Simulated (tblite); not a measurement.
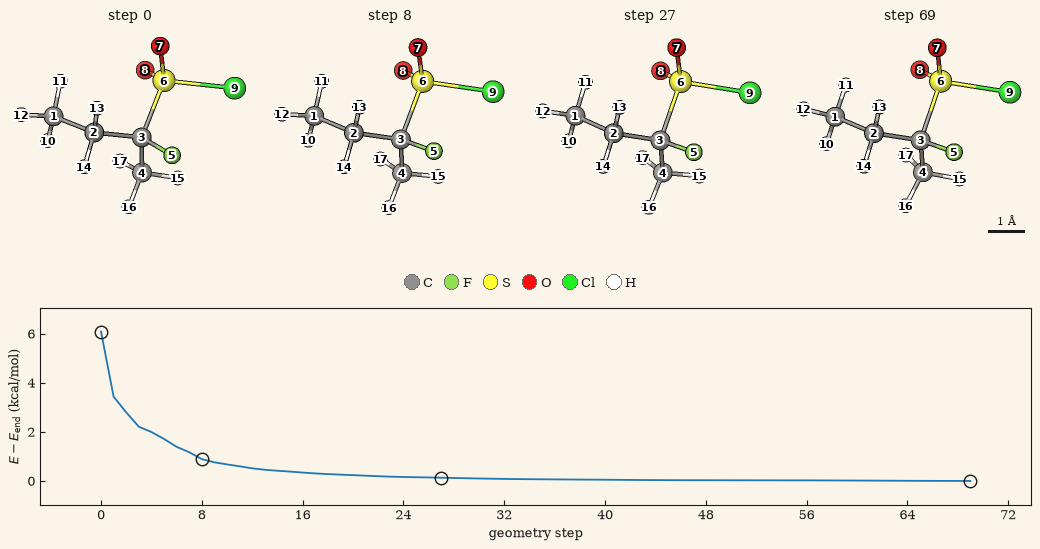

Frames of a relaxation of C$_{4}$H$_{8}$ClFO$_{2}$S, marked on the history of the run. The picture is a ball-and-stick view, seen at a tilt.

The calculation used GFN2-xTB geometry optimisation, gas phase in tblite. 

What happens along the run?

H17 moves most after the best rigid fit: 0.24 Å. Largest moves by element: H 0.24 Å, Cl 0.18 Å, O 0.18 Å, F 0.11 Å, S 0.10 Å, C 0.09 Å. Some distances before and after: C3–S6 1.828 → 1.862 Å, S6–O7 1.456 → 1.425 Å, C4–H17 1.106 → 1.087 Å, S6–Cl9 2.043 → 2.028 Å. Among the angles between lasting bonds that change: F5–C3–S6 109.0° → 102.5°, C4–C3–F5 105.7° → 111.1°, C2–C3–C4 113.9° → 118.9°. The energy falls by 6.09 kcal/mol in 69 geometry steps. Cost: 0.57 s on 1 thread of Arm Neoverse V1, with other jobs on the host. From step 0 to 8: F5 moves most (0.13 Å), energy −5.20 kcal/mol. From step 8 to 27: H11 moves most (0.11 Å), energy −0.76 kcal/mol. From step 27 to 69: H17 moves most (0.12 Å), energy −0.13 kcal/mol.

| step | E − E(0), kcal/mol |
| --- | --- |
| 0 | 0.00 |
| 1 | -2.65 |
| 2 | -3.29 |
| 3 | -3.88 |
| 4 | -4.09 |
| 5 | -4.38 |
| 6 | -4.70 |
| 7 | -4.92 |
| 8 | -5.20 |
| 9 | -5.33 |
| 10 | -5.41 |
| 13 | -5.63 |
| 16 | -5.75 |
| 19 | -5.83 |
| 22 | -5.89 |
| 26 | -5.94 |
| 29 | -5.98 |
| 32 | -6.00 |
| 35 | -6.02 |
| 38 | -6.03 |
| 41 | -6.04 |
| 44 | -6.05 |
| 47 | -6.06 |
| 50 | -6.06 |
| 53 | -6.06 |
| 57 | -6.07 |
| 60 | -6.07 |
| 63 | -6.08 |
| 66 | -6.08 |
| 69 | -6.09 |
